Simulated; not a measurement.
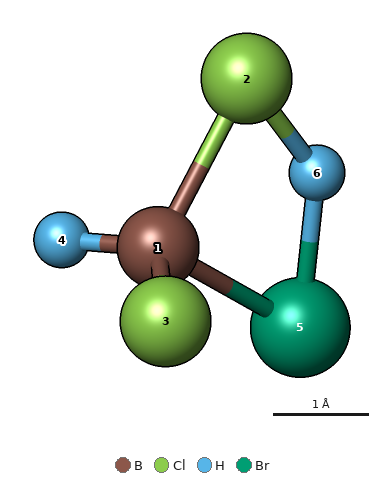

**Figure 1.** The input geometry (ball-and-stick view, seen at a tilt; atoms are numbered from 1 in the order of the input). Bond lengths as drawn: Br–H 1.70 Å, B–Br 2.24 Å, B–Cl 1.77 to 2.01 Å, B–H 1.18 Å and Cl–H 1.55 Å.

## BH2BrCl2: molecular dynamics (part 1 of 3)

The run: molecular dynamics of BH2BrCl2. Method and program: RHF/def2-SVP.

It belongs to a series of runs on one base structure; here: dynamics from the highest image of the converged band. Figures and captions count atoms from 1; the log counts them from 0 in places.

## Input file
```yaml
crystal:
  periodic: [false, false, false]
  atoms:
    - { symbol: B, position_ang: [0.116791, 0.24164, 0.057011] }
    - { symbol: Cl, position_ang: [0.068922, -0.231971, 2.007517] }
    - { symbol: Cl, position_ang: [1.523511, -0.432346, -0.771439] }
    - { symbol: H, position_ang: [-0.972074, 0.146065, -0.392742] }
    - { symbol: Br, position_ang: [0.384438, 2.404061, 0.562254] }
    - { symbol: H, position_ang: [0.249112, 1.299553, 1.850698] }
basis:
  gaussian: { orbitals: def2-SVP }
hamiltonian:
  xc: hf
md:
  timestep: 0.5
  n_steps: 200
  ensemble: nve
  temperature: 300.0
  initial_velocities: maxwell_boltzmann
  seed: 10127
```

Machine: 1 thread of Arm Neoverse V1, 24 GiB of memory available, shared host.

Command:
```bash
dft run input.yaml --threads 1 --pin off --max-ram 2048MiB --backend cpu --events-out ev --progress --plain --runs-dir out
```

## Output
```
Engine: dft, aarch64-unknown-linux-gnu
Functional definition: HF
  exchange = exact_x
  correlation = 0
950 factors; integrals over basis functions are off by at most 3.0e-4 eV
mean field evaluation 1: about -95691.7343 eV, gradient 1.8e1 eV
mean field evaluation 2: about -95691.8274 eV, gradient 1.8e1 eV
mean field evaluation 4: about -95693.0491 eV, gradient 2.0e0 eV
mean field evaluation 8: about -95693.0752 eV, gradient 1.3e-1 eV
mean field -95693.07528013 eV, -3516.6556534487 hartree, gradient 2.2e-5 eV, S^2 0.000000; 0 other end points of the search recorded, 0 dependent functions left out
the calculation of the forces begins
reference -95693.07528013 eV, -3516.6556534487 hartree; 38, 38 occupied and 54, 54 virtual orbitals, 950 factors
md step     0: t =     0.00 fs  T =   300.0 K  F+E_penalty+E_count = -95693.07528013 eV  E_kin = 0.155112 eV  conserved = -95692.92016813 eV  (36 SCF iters)
these checks for a lower state are left out or cut short: starts, cluster_reference, orbital_swaps, neighbouring_geometries, increment
950 factors; integrals over basis functions are off by at most 3.1e-4 eV
mean field evaluation 16: about -95693.0706 eV, gradient 6.7e-4 eV
mean field -95693.07056330 eV, -3516.6554801085 hartree, gradient 4.8e-5 eV, S^2 0.000000; 0 other end points of the search recorded, 0 dependent functions left out
the calculation of the forces begins
reference -95693.07056330 eV, -3516.6554801085 hartree; 38, 38 occupied and 54, 54 virtual orbitals, 950 factors
md step     1: t =     0.50 fs  T =   290.9 K  F+E_penalty+E_count = -95693.07056330 eV  E_kin = 0.150427 eV  conserved = -95692.92013594 eV  (34 SCF iters)
[... from here on the SCF iterations and repeated set-up lines of each step are left out, up to the last step ...]
md step     2: t =     1.00 fs  T =   265.8 K  F+E_penalty+E_count = -95693.05735442 eV  E_kin = 0.137412 eV  conserved = -95692.91994237 eV  (34 SCF iters)
md step     3: t =     1.50 fs  T =   230.6 K  F+E_penalty+E_count = -95693.03884541 eV  E_kin = 0.119215 eV  conserved = -95692.91963024 eV  (34 SCF iters)
md step     4: t =     2.00 fs  T =   194.7 K  F+E_penalty+E_count = -95693.01999143 eV  E_kin = 0.100685 eV  conserved = -95692.91930651 eV  (26 SCF iters)
md step     5: t =     2.50 fs  T =   167.8 K  F+E_penalty+E_count = -95693.00584579 eV  E_kin = 0.086742 eV  conserved = -95692.91910335 eV  (27 SCF iters)
md step     6: t =     3.00 fs  T =   155.6 K  F+E_penalty+E_count = -95692.99955663 eV  E_kin = 0.080449 eV  conserved = -95692.91910768 eV  (28 SCF iters)
md step     7: t =     3.50 fs  T =   158.1 K  F+E_penalty+E_count = -95693.00106633 eV  E_kin = 0.081758 eV  conserved = -95692.91930785 eV  (28 SCF iters)
md step     8: t =     4.00 fs  T =   169.6 K  F+E_penalty+E_count = -95693.00728210 eV  E_kin = 0.087680 eV  conserved = -95692.91960205 eV  (28 SCF iters)
md step     9: t =     4.50 fs  T =   181.3 K  F+E_penalty+E_count = -95693.01360031 eV  E_kin = 0.093740 eV  conserved = -95692.91986004 eV  (34 SCF iters)
md step    10: t =     5.00 fs  T =   185.5 K  F+E_penalty+E_count = -95693.01588415 eV  E_kin = 0.095894 eV  conserved = -95692.91999012 eV  (34 SCF iters)
md step    11: t =     5.50 fs  T =   177.8 K  F+E_penalty+E_count = -95693.01190489 eV  E_kin = 0.091937 eV  conserved = -95692.91996766 eV  (34 SCF iters)
md step    12: t =     6.00 fs  T =   158.5 K  F+E_penalty+E_count = -95693.00178625 eV  E_kin = 0.081962 eV  conserved = -95692.91982409 eV  (34 SCF iters)
md step    13: t =     6.50 fs  T =   131.5 K  F+E_penalty+E_count = -95692.98758534 eV  E_kin = 0.067969 eV  conserved = -95692.91961618 eV  (27 SCF iters)
md step    14: t =     7.00 fs  T =   102.6 K  F+E_penalty+E_count = -95692.97244021 eV  E_kin = 0.053039 eV  conserved = -95692.91940109 eV  (28 SCF iters)
md step    15: t =     7.50 fs  T =    78.2 K  F+E_penalty+E_count = -95692.95967535 eV  E_kin = 0.040453 eV  conserved = -95692.91922269 eV  (28 SCF iters)
md step    16: t =     8.00 fs  T =    63.8 K  F+E_penalty+E_count = -95692.95208874 eV  E_kin = 0.032980 eV  conserved = -95692.91910861 eV  (29 SCF iters)
md step    17: t =     8.50 fs  T =    62.7 K  F+E_penalty+E_count = -95692.95148444 eV  E_kin = 0.032411 eV  conserved = -95692.91907304 eV  (28 SCF iters)
md step    18: t =     9.00 fs  T =    76.0 K  F+E_penalty+E_count = -95692.95842838 eV  E_kin = 0.039309 eV  conserved = -95692.91911896 eV  (27 SCF iters)
md step    19: t =     9.50 fs  T =   102.4 K  F+E_penalty+E_count = -95692.97219067 eV  E_kin = 0.052951 eV  conserved = -95692.91923979 eV  (28 SCF iters)
md step    20: t =    10.00 fs  T =   138.2 K  F+E_penalty+E_count = -95692.99085527 eV  E_kin = 0.071437 eV  conserved = -95692.91941868 eV  (34 SCF iters)
md step    21: t =    10.50 fs  T =   177.9 K  F+E_penalty+E_count = -95693.01161023 eV  E_kin = 0.091985 eV  conserved = -95692.91962526 eV  (35 SCF iters)
md step    22: t =    11.00 fs  T =   215.5 K  F+E_penalty+E_count = -95693.03125340 eV  E_kin = 0.111439 eV  conserved = -95692.91981415 eV  (34 SCF iters)
md step    23: t =    11.50 fs  T =   245.6 K  F+E_penalty+E_count = -95693.04692643 eV  E_kin = 0.126998 eV  conserved = -95692.91992820 eV  (37 SCF iters)
md step    24: t =    12.00 fs  T =   265.2 K  F+E_penalty+E_count = -95693.05700778 eV  E_kin = 0.137096 eV  conserved = -95692.91991219 eV  (35 SCF iters)
md step    25: t =    12.50 fs  T =   275.0 K  F+E_penalty+E_count = -95693.06194185 eV  E_kin = 0.142204 eV  conserved = -95692.91973740 eV  (35 SCF iters)
md step    26: t =    13.00 fs  T =   280.8 K  F+E_penalty+E_count = -95693.06462493 eV  E_kin = 0.145194 eV  conserved = -95692.91943043 eV  (35 SCF iters)
md step    27: t =    13.50 fs  T =   291.8 K  F+E_penalty+E_count = -95693.06994217 eV  E_kin = 0.150860 eV  conserved = -95692.91908248 eV  (35 SCF iters)
md step    28: t =    14.00 fs  T =   318.2 K  F+E_penalty+E_count = -95693.08334089 eV  E_kin = 0.164518 eV  conserved = -95692.91882282 eV  (35 SCF iters)
md step    29: t =    14.50 fs  T =   367.7 K  F+E_penalty+E_count = -95693.10887848 eV  E_kin = 0.190121 eV  conserved = -95692.91875704 eV  (35 SCF iters)
md step    30: t =    15.00 fs  T =   442.4 K  F+E_penalty+E_count = -95693.14766000 eV  E_kin = 0.228751 eV  conserved = -95692.91890945 eV  (35 SCF iters)
md step    31: t =    15.50 fs  T =   538.2 K  F+E_penalty+E_count = -95693.19748331 eV  E_kin = 0.278265 eV  conserved = -95692.91921846 eV  (34 SCF iters)
md step    32: t =    16.00 fs  T =   646.3 K  F+E_penalty+E_count = -95693.25377296 eV  E_kin = 0.334189 eV  conserved = -95692.91958437 eV  (34 SCF iters)
md step    33: t =    16.50 fs  T =   756.6 K  F+E_penalty+E_count = -95693.31111108 eV  E_kin = 0.391183 eV  conserved = -95692.91992768 eV  (33 SCF iters)
md step    34: t =    17.00 fs  T =   859.3 K  F+E_penalty+E_count = -95693.36450358 eV  E_kin = 0.444292 eV  conserved = -95692.92021176 eV  (33 SCF iters)
md step    35: t =    17.50 fs  T =   946.9 K  F+E_penalty+E_count = -95693.41001435 eV  E_kin = 0.489593 eV  conserved = -95692.92042159 eV  (33 SCF iters)
md step    36: t =    18.00 fs  T =  1014.5 K  F+E_penalty+E_count = -95693.44504323 eV  E_kin = 0.524519 eV  conserved = -95692.92052420 eV  (33 SCF iters)
md step    37: t =    18.50 fs  T =  1060.5 K  F+E_penalty+E_count = -95693.46879068 eV  E_kin = 0.548338 eV  conserved = -95692.92045238 eV  (32 SCF iters)
md step    38: t =    19.00 fs  T =  1088.9 K  F+E_penalty+E_count = -95693.48313250 eV  E_kin = 0.562992 eV  conserved = -95692.92014040 eV  (33 SCF iters)
md step    39: t =    19.50 fs  T =  1109.8 K  F+E_penalty+E_count = -95693.49339805 eV  E_kin = 0.573792 eV  conserved = -95692.91960592 eV  (32 SCF iters)
md step    40: t =    20.00 fs  T =  1139.0 K  F+E_penalty+E_count = -95693.50792106 eV  E_kin = 0.588903 eV  conserved = -95692.91901798 eV  (32 SCF iters)
md step    41: t =    20.50 fs  T =  1193.0 K  F+E_penalty+E_count = -95693.53546876 eV  E_kin = 0.616804 eV  conserved = -95692.91866495 eV  (32 SCF iters)
md step    42: t =    21.00 fs  T =  1281.0 K  F+E_penalty+E_count = -95693.58113698 eV  E_kin = 0.662310 eV  conserved = -95692.91882660 eV  (32 SCF iters)
md step    43: t =    21.50 fs  T =  1399.0 K  F+E_penalty+E_count = -95693.64280932 eV  E_kin = 0.723356 eV  conserved = -95692.91945326 eV  (34 SCF iters)
md step    44: t =    22.00 fs  T =  1529.6 K  F+E_penalty+E_count = -95693.71119497 eV  E_kin = 0.790849 eV  conserved = -95692.92034569 eV  (34 SCF iters)
md step    45: t =    22.50 fs  T =  1647.8 K  F+E_penalty+E_count = -95693.77313077 eV  E_kin = 0.851965 eV  conserved = -95692.92116530 eV  (37 SCF iters)
md step    46: t =    23.00 fs  T =  1730.9 K  F+E_penalty+E_count = -95693.81657597 eV  E_kin = 0.894921 eV  conserved = -95692.92165466 eV  (34 SCF iters)
md step    47: t =    23.50 fs  T =  1765.4 K  F+E_penalty+E_count = -95693.83447689 eV  E_kin = 0.912760 eV  conserved = -95692.92171716 eV  (33 SCF iters)
md step    48: t =    24.00 fs  T =  1750.2 K  F+E_penalty+E_count = -95693.82630188 eV  E_kin = 0.904911 eV  conserved = -95692.92139135 eV  (34 SCF iters)
md step    49: t =    24.50 fs  T =  1695.7 K  F+E_penalty+E_count = -95693.79752705 eV  E_kin = 0.876727 eV  conserved = -95692.92079962 eV  (33 SCF iters)
md step    50: t =    25.00 fs  T =  1620.3 K  F+E_penalty+E_count = -95693.75782665 eV  E_kin = 0.837740 eV  conserved = -95692.92008671 eV  (34 SCF iters)
md step    51: t =    25.50 fs  T =  1545.8 K  F+E_penalty+E_count = -95693.71864799 eV  E_kin = 0.799217 eV  conserved = -95692.91943134 eV  (33 SCF iters)
md step    52: t =    26.00 fs  T =  1492.1 K  F+E_penalty+E_count = -95693.69047103 eV  E_kin = 0.771482 eV  conserved = -95692.91898910 eV  (33 SCF iters)
md step    53: t =    26.50 fs  T =  1472.9 K  F+E_penalty+E_count = -95693.68040404 eV  E_kin = 0.761557 eV  conserved = -95692.91884693 eV  (34 SCF iters)
md step    54: t =    27.00 fs  T =  1492.8 K  F+E_penalty+E_count = -95693.69082448 eV  E_kin = 0.771831 eV  conserved = -95692.91899320 eV  (34 SCF iters)
md step    55: t =    27.50 fs  T =  1547.6 K  F+E_penalty+E_count = -95693.71951613 eV  E_kin = 0.800181 eV  conserved = -95692.91933491 eV  (34 SCF iters)
md step    56: t =    28.00 fs  T =  1627.1 K  F+E_penalty+E_count = -95693.76105224 eV  E_kin = 0.841298 eV  conserved = -95692.91975398 eV  (34 SCF iters)
md step    57: t =    28.50 fs  T =  1718.3 K  F+E_penalty+E_count = -95693.80859785 eV  E_kin = 0.888435 eV  conserved = -95692.92016289 eV  (33 SCF iters)
md step    58: t =    29.00 fs  T =  1808.0 K  F+E_penalty+E_count = -95693.85531302 eV  E_kin = 0.934790 eV  conserved = -95692.92052260 eV  (34 SCF iters)
md step    59: t =    29.50 fs  T =  1884.3 K  F+E_penalty+E_count = -95693.89505947 eV  E_kin = 0.974237 eV  conserved = -95692.92082237 eV  (34 SCF iters)
md step    60: t =    30.00 fs  T =  1937.3 K  F+E_penalty+E_count = -95693.92268330 eV  E_kin = 1.001642 eV  conserved = -95692.92104152 eV  (34 SCF iters)
md step    61: t =    30.50 fs  T =  1959.8 K  F+E_penalty+E_count = -95693.93441722 eV  E_kin = 1.013297 eV  conserved = -95692.92112017 eV  (34 SCF iters)
md step    62: t =    31.00 fs  T =  1949.3 K  F+E_penalty+E_count = -95693.92880984 eV  E_kin = 1.007846 eV  conserved = -95692.92096427 eV  (33 SCF iters)
md step    63: t =    31.50 fs  T =  1910.1 K  F+E_penalty+E_count = -95693.90808624 eV  E_kin = 0.987586 eV  conserved = -95692.92050052 eV  (33 SCF iters)
md step    64: t =    32.00 fs  T =  1855.5 K  F+E_penalty+E_count = -95693.87911358 eV  E_kin = 0.959356 eV  conserved = -95692.91975787 eV  (34 SCF iters)
md step    65: t =    32.50 fs  T =  1805.9 K  F+E_penalty+E_count = -95693.85270663 eV  E_kin = 0.933731 eV  conserved = -95692.91897570 eV  (34 SCF iters)
md step    66: t =    33.00 fs  T =  1782.7 K  F+E_penalty+E_count = -95693.84023201 eV  E_kin = 0.921740 eV  conserved = -95692.91849229 eV  (33 SCF iters)
md step    67: t =    33.50 fs  T =  1798.7 K  F+E_penalty+E_count = -95693.84857472 eV  E_kin = 0.929990 eV  conserved = -95692.91858425 eV  (33 SCF iters)
md step    68: t =    34.00 fs  T =  1850.8 K  F+E_penalty+E_count = -95693.87618386 eV  E_kin = 0.956937 eV  conserved = -95692.91924728 eV  (35 SCF iters)
md step    69: t =    34.50 fs  T =  1920.5 K  F+E_penalty+E_count = -95693.91315610 eV  E_kin = 0.992971 eV  conserved = -95692.92018550 eV  (38 SCF iters)
md step    70: t =    35.00 fs  T =  1981.6 K  F+E_penalty+E_count = -95693.94556932 eV  E_kin = 1.024576 eV  conserved = -95692.92099285 eV  (39 SCF iters)
md step    71: t =    35.50 fs  T =  2011.6 K  F+E_penalty+E_count = -95693.96144177 eV  E_kin = 1.040064 eV  conserved = -95692.92137821 eV  (39 SCF iters)
md step    72: t =    36.00 fs  T =  1999.6 K  F+E_penalty+E_count = -95693.95512577 eV  E_kin = 1.033868 eV  conserved = -95692.92125812 eV  (38 SCF iters)
md step    73: t =    36.50 fs  T =  1949.4 K  F+E_penalty+E_count = -95693.92864103 eV  E_kin = 1.007903 eV  conserved = -95692.92073835 eV  (39 SCF iters)
md step    74: t =    37.00 fs  T =  1876.4 K  F+E_penalty+E_count = -95693.89021223 eV  E_kin = 0.970160 eV  conserved = -95692.92005238 eV  (39 SCF iters)
md step    75: t =    37.50 fs  T =  1801.8 K  F+E_penalty+E_count = -95693.85098247 eV  E_kin = 0.931596 eV  conserved = -95692.91938601 eV  (39 SCF iters)
md step    76: t =    38.00 fs  T =  1745.6 K  F+E_penalty+E_count = -95693.82151414 eV  E_kin = 0.902563 eV  conserved = -95692.91895085 eV  (29 SCF iters)
md step    77: t =    38.50 fs  T =  1721.3 K  F+E_penalty+E_count = -95693.80880270 eV  E_kin = 0.889982 eV  conserved = -95692.91882105 eV  (28 SCF iters)
md step    78: t =    39.00 fs  T =  1733.2 K  F+E_penalty+E_count = -95693.81509662 eV  E_kin = 0.896146 eV  conserved = -95692.91895112 eV  (29 SCF iters)
md step    79: t =    39.50 fs  T =  1778.0 K  F+E_penalty+E_count = -95693.83850770 eV  E_kin = 0.919282 eV  conserved = -95692.91922613 eV  (28 SCF iters)
md step    80: t =    40.00 fs  T =  1847.4 K  F+E_penalty+E_count = -95693.87470563 eV  E_kin = 0.955169 eV  conserved = -95692.91953666 eV  (29 SCF iters)
md step    81: t =    40.50 fs  T =  1931.7 K  F+E_penalty+E_count = -95693.91860680 eV  E_kin = 0.998781 eV  conserved = -95692.91982574 eV  (30 SCF iters)
md step    82: t =    41.00 fs  T =  2021.6 K  F+E_penalty+E_count = -95693.96533038 eV  E_kin = 1.045240 eV  conserved = -95692.92009019 eV  (41 SCF iters)
md step    83: t =    41.50 fs  T =  2108.2 K  F+E_penalty+E_count = -95694.01037027 eV  E_kin = 1.090023 eV  conserved = -95692.92034752 eV  (41 SCF iters)
md step    84: t =    42.00 fs  T =  2183.3 K  F+E_penalty+E_count = -95694.04944870 eV  E_kin = 1.128855 eV  conserved = -95692.92059396 eV  (41 SCF iters)
md step    85: t =    42.50 fs  T =  2239.5 K  F+E_penalty+E_count = -95694.07866498 eV  E_kin = 1.157891 eV  conserved = -95692.92077426 eV  (40 SCF iters)
md step    86: t =    43.00 fs  T =  2271.8 K  F+E_penalty+E_count = -95694.09536955 eV  E_kin = 1.174587 eV  conserved = -95692.92078262 eV  (40 SCF iters)
md step    87: t =    43.50 fs  T =  2280.7 K  F+E_penalty+E_count = -95694.09972574 eV  E_kin = 1.179217 eV  conserved = -95692.92050911 eV  (40 SCF iters)
md step    88: t =    44.00 fs  T =  2275.1 K  F+E_penalty+E_count = -95694.09623016 eV  E_kin = 1.176297 eV  conserved = -95692.91993323 eV  (37 SCF iters)
md step    89: t =    44.50 fs  T =  2271.8 K  F+E_penalty+E_count = -95694.09381481 eV  E_kin = 1.174597 eV  conserved = -95692.91921740 eV  (40 SCF iters)
md step    90: t =    45.00 fs  T =  2291.1 K  F+E_penalty+E_count = -95694.10326438 eV  E_kin = 1.184568 eV  conserved = -95692.91869617 eV  (39 SCF iters)
md step    91: t =    45.50 fs  T =  2347.1 K  F+E_penalty+E_count = -95694.13224279 eV  E_kin = 1.213545 eV  conserved = -95692.91869791 eV  (28 SCF iters)
md step    92: t =    46.00 fs  T =  2439.4 K  F+E_penalty+E_count = -95694.18056770 eV  E_kin = 1.261272 eV  conserved = -95692.91929561 eV  (39 SCF iters)
md step    93: t =    46.50 fs  T =  2551.0 K  F+E_penalty+E_count = -95694.23920475 eV  E_kin = 1.318975 eV  conserved = -95692.92022925 eV  (39 SCF iters)
md step    94: t =    47.00 fs  T =  2655.6 K  F+E_penalty+E_count = -95694.29411076 eV  E_kin = 1.373042 eV  conserved = -95692.92106907 eV  (40 SCF iters)
md step    95: t =    47.50 fs  T =  2729.2 K  F+E_penalty+E_count = -95694.33256335 eV  E_kin = 1.411083 eV  conserved = -95692.92148001 eV  (41 SCF iters)
md step    96: t =    48.00 fs  T =  2759.6 K  F+E_penalty+E_count = -95694.34820736 eV  E_kin = 1.426840 eV  conserved = -95692.92136731 eV  (32 SCF iters)
md step    97: t =    48.50 fs  T =  2749.8 K  F+E_penalty+E_count = -95694.34259781 eV  E_kin = 1.421737 eV  conserved = -95692.92086032 eV  (33 SCF iters)
md step    98: t =    49.00 fs  T =  2713.8 K  F+E_penalty+E_count = -95694.32336535 eV  E_kin = 1.403161 eV  conserved = -95692.92020409 eV  (34 SCF iters)
md step    99: t =    49.50 fs  T =  2670.8 K  F+E_penalty+E_count = -95694.30055070 eV  E_kin = 1.380910 eV  conserved = -95692.91964044 eV  (37 SCF iters)
md step   100: t =    50.00 fs  T =  2637.3 K  F+E_penalty+E_count = -95694.28292814 eV  E_kin = 1.363613 eV  conserved = -95692.91931545 eV  (36 SCF iters)
md step   101: t =    50.50 fs  T =  2623.5 K  F+E_penalty+E_count = -95694.27572396 eV  E_kin = 1.356478 eV  conserved = -95692.91924577 eV  (36 SCF iters)
md step   102: t =    51.00 fs  T =  2632.1 K  F+E_penalty+E_count = -95694.28026035 eV  E_kin = 1.360909 eV  conserved = -95692.91935104 eV  (36 SCF iters)
md step   103: t =    51.50 fs  T =  2660.4 K  F+E_penalty+E_count = -95694.29507388 eV  E_kin = 1.375549 eV  conserved = -95692.91952504 eV  (35 SCF iters)
md step   104: t =    52.00 fs  T =  2703.4 K  F+E_penalty+E_count = -95694.31748087 eV  E_kin = 1.397784 eV  conserved = -95692.91969696 eV  (36 SCF iters)
md step   105: t =    52.50 fs  T =  2755.7 K  F+E_penalty+E_count = -95694.34467736 eV  E_kin = 1.424826 eV  conserved = -95692.91985144 eV  (35 SCF iters)
md step   106: t =    53.00 fs  T =  2812.2 K  F+E_penalty+E_count = -95694.37403597 eV  E_kin = 1.454023 eV  conserved = -95692.92001278 eV  (35 SCF iters)
md step   107: t =    53.50 fs  T =  2867.5 K  F+E_penalty+E_count = -95694.40281932 eV  E_kin = 1.482610 eV  conserved = -95692.92020957 eV  (36 SCF iters)
```

Run time: the run behind this (6 atoms in its input) took 7.4 min of wall time on one thread of Arm Neoverse V1. The machine was shared, and the program was a development build.
